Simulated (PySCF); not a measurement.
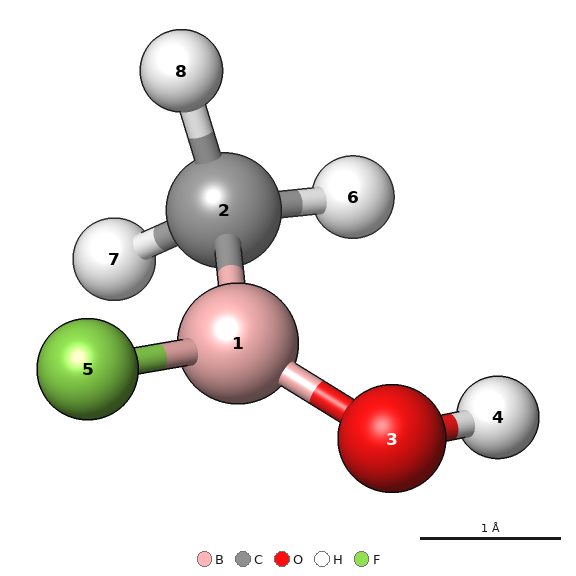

The view is orthographic, and the bar gives the scale. The computed structure is the end point of a PBE0-D4/def2-TZVP optimisation. No frequency run is at hand to confirm it as a minimum.

Reconstruct the coordinates (Å) as seen: x to the right, y up, z towards the viewer, origin at the mean of the atomic positions.

```xyz
8
CH4BFO
B   -0.16  -0.40   0.61
C   -0.27   0.56  -0.63
O    0.94  -1.08   1.00
H    1.70  -0.93   0.44
F   -1.24  -0.58   1.38
H    0.66   0.65  -1.20
H   -1.05   0.21  -1.30
H   -0.57   1.56  -0.30
```

The PBE0-D4/def2-TZVP run behind this (8 atoms in its input) took 84 s (wall time) on 4 threads of Arm Neoverse V2. The host was shared, so the time is rough.
